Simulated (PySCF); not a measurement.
**C6H14BOP (SMILES C=CC(C)(C=C)O[BH2-][PH3+]): density, localisation and related maps**

Input file:

```
{"job": {"kind": "nmr", "xc": "PBE0", "basis": "pcSseg-1"}, "charge": 0, "multiplicity": 1}
C     -2.271021    -1.632982     0.539507
C     -1.076415    -1.443680     0.014361
C     -0.431805    -0.086676    -0.195057
C     -1.144509     0.651806    -1.336778
C     -0.478556     0.665410     1.117163
C     -1.256001     1.687659     1.417594
O      0.911489    -0.325558    -0.570257
B      1.896535     0.771291    -0.773625
P      3.028492    -0.622706    -0.016876
H     -2.878309    -0.807668     0.871558
H     -2.688546    -2.617960     0.660445
H     -0.466896    -2.275818    -0.310570
H     -0.987680     0.101612    -2.261771
H     -2.211683     0.720187    -1.145369
H     -0.718319     1.646086    -1.445429
H      0.211170     0.265680     1.850848
H     -1.949406     2.113159     0.712862
H     -1.232823     2.144119     2.393753
H      1.807386     1.707064    -0.048953
H      2.175342     1.009752    -1.901991
H      4.404146    -0.854411     0.200649
H      2.572673    -1.008123     1.219192
H      2.779986    -1.781259    -0.708239
```

Launched as:

```sh
OMP_NUM_THREADS=1 python probes_run.py task.json out
```

Geometry: GFN2-xTB.

The calculation used PBE0/pcSseg-1, SCF density, gas phase, non-relativistic (PySCF 2.14.0).

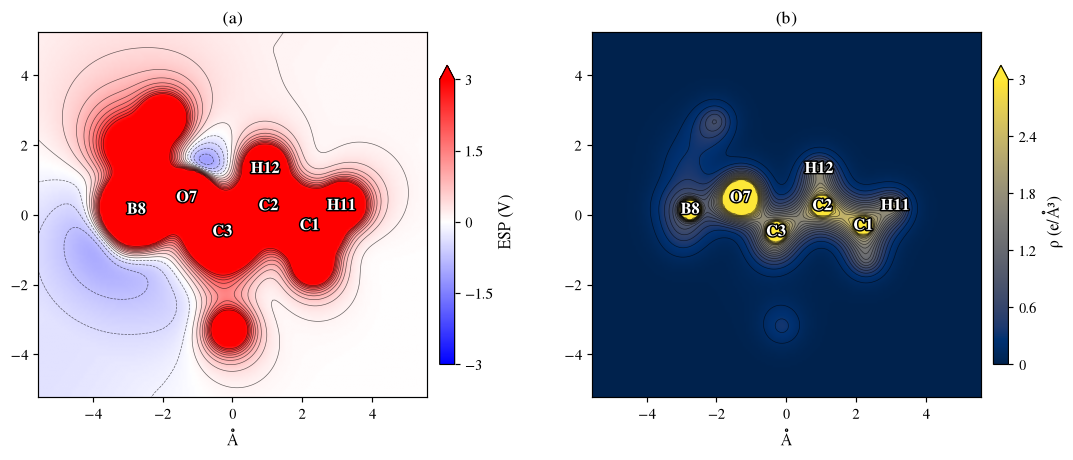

Figure 1. (a) molecular electrostatic potential; (b) electron density on the plane of atoms C2, C3 and O7.

> Read the bonding off the picture.

The section cuts through C, O, B and H sites. C–C (1.32 Å): ρ at the midpoint is about 2.3 e/Å³. C–O (1.42 Å): ρ at the midpoint is about 2 e/Å³, with its minimum of 1.8 e/Å³ about 0.5 Å from C. B–O (1.49 Å): ρ at the midpoint is about 1.5 e/Å³. C–H (1.08 Å): ρ at the midpoint is about 2 e/Å³. C–C (1.52 Å): the density is about 1.7 e/Å³ at the midpoint. In this plane, outside the dense part of the molecule, the potential is most negative (−1.1 V) near O7.

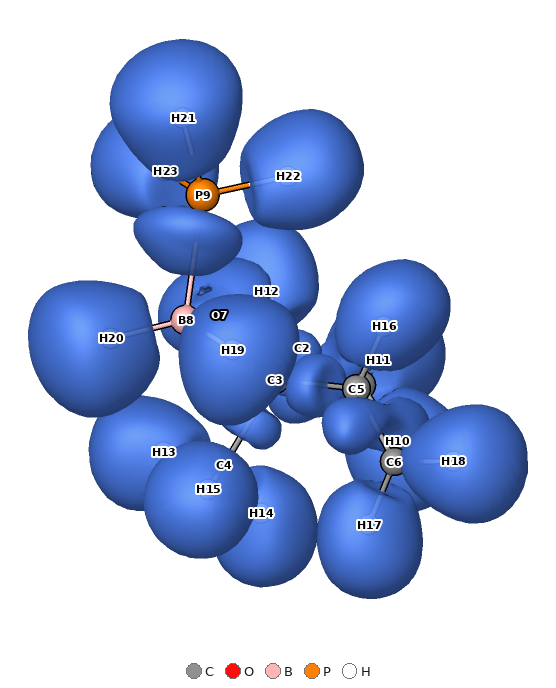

Figure 2. Isosurface of the electron localisation function at 0.75 (blue), seen at an oblique angle. Core shells and regions of very low density are left out.

> What do the ELF domains correspond to?

At this value the surface marks out one region between bonded B–P atoms (shared pairs), five regions between bonded C–C atoms (shared pairs), 14 regions around hydrogen nuclei and one region on O in which the atom's valence shell and bonds are merged. Profiles from the grid: C–C (1.32 Å): the ELF peaks at about 0.90 between the atoms (a short, multiple covalent bond). C–O (1.42 Å): the ELF peaks at about 0.85 between the atoms; a polar covalent bond.

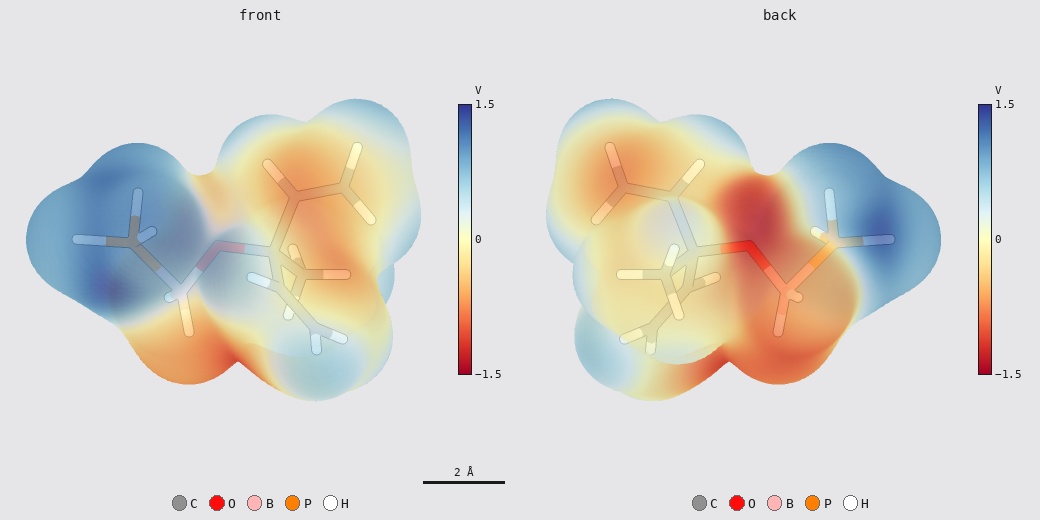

Figure 3. The molecular electrostatic potential painted on the density surface at 0.002 e/bohr³, seen from the front and from behind; the colour scale runs from red (negative) to blue (positive).

> Where is the surface potential most negative and most positive?

The most negative region (about −1.3 V) lies over O7, the most positive (about +1.3 V) over P9. O7 is a likely acceptor of a hydrogen bond.

Run time: the PBE0/pcSseg-1 NMR shielding run behind this (23 atoms in its input) took 74 s on one thread of Arm Neoverse V1, with a peak memory of 1.1 GiB. The host was shared, so the time is rough.
